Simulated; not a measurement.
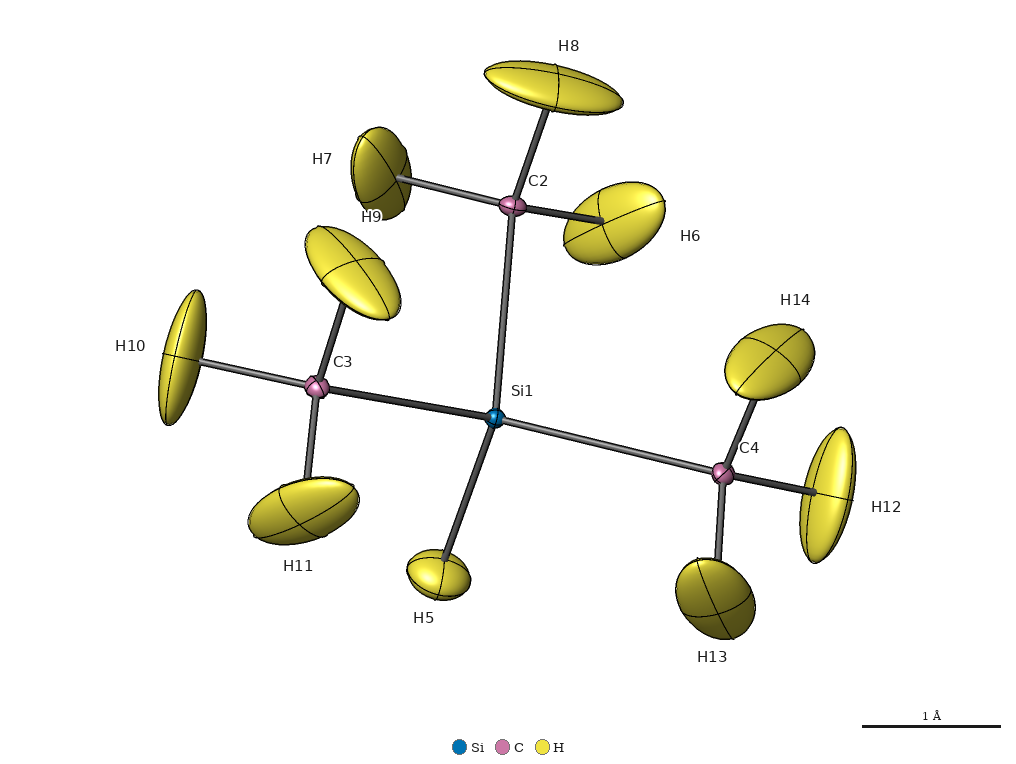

Displacement ellipsoids at the 50 % level, from the internal vibrations of the free molecule (harmonic, no overall translation or rotation; no half-axis is drawn under 0.075 Å). Vibrations computed with RKS PBE0-D4/def2-TZVP. Temperature: 298 K.

List U_eq and the three principal root-mean-square amplitudes for each kind of atom.

```json
{"atom": "Si1", "U_eq (Å²)": "0.0014", "rms amplitudes (Å)": "0.034, 0.034, 0.044"}
{"atom": "C2, C3, C4", "U_eq (Å²)": "0.0029", "rms amplitudes (Å)": "0.036, 0.057, 0.066"}
{"atom": "H5", "U_eq (Å²)": "0.0188", "rms amplitudes (Å)": "0.096, 0.154, 0.154"}
{"atom": "H6, H7, H10, H11…", "U_eq (Å²)": "0.0475", "rms amplitudes (Å)": "0.090, 0.173, 0.323"}
{"atom": "H8, H9, H14", "U_eq (Å²)": "0.0501", "rms amplitudes (Å)": "0.079, 0.174, 0.337"}
```

The PBE0-D4/def2-TZVP vibrational analysis behind this (14 atoms in its input) took 90 s of wall time on 8 threads of Arm Neoverse V1. The host was shared, so the time is rough. The program was a development build.
